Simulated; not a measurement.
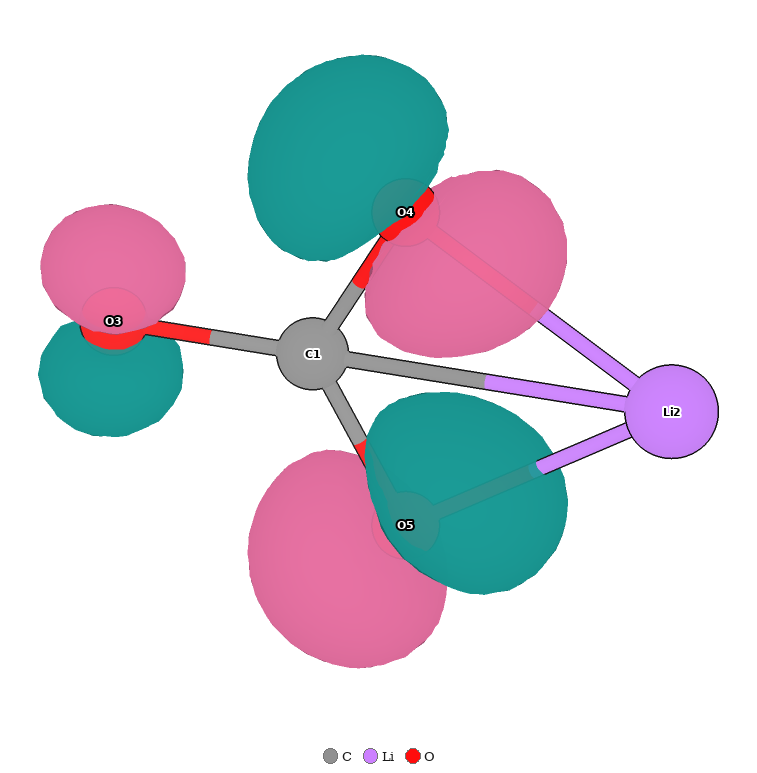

*CLiO3 (charge −1, triplet). The HOMO−1 (α) at ±0.2 Å⁻³ᐟ² (teal and pink are the two phases), seen at a tilt.*

Geometry: PBE0-D3(BJ)/def2-SVPD; the highest occupied orbital lies above zero, a sign that basis and functional describe the outermost electron poorly.

These are results of an electronic-structure code, isolated molecule in a Gaussian basis; Kohn-Sham density functional theory, functional PBE0, not measurements.

```xyz
5

C    -0.1109   -1.8705   -0.1366
Li    1.3038   -1.5428    1.6712
O    -0.8964   -2.0544   -1.1376
O     1.0125   -2.4356   -0.1412
O    -0.4987   -1.1333    0.8055
```

Question: Describe this orbital and give its energy.

Answer: It lies mainly on O4 (about 40 %), O5 (about 40 %) and O3 (about 10 %); it is symmetric in the molecular plane (an in-plane orbital: σ, lone-pair or in-plane π type); largely a combination of lone pairs on O4, O5 and O3. Its energy is −4.73 eV.

Cost: the run behind this (5 atoms in its input) took 18 s of wall time on one thread of AMD EPYC (Zen 3). The command was `dft run input.yaml --threads 1 --pin off --max-ram 2610MiB --events-out events.jsonl --progress --plain --runs-dir runs`. The host was shared, and the program was a development build.
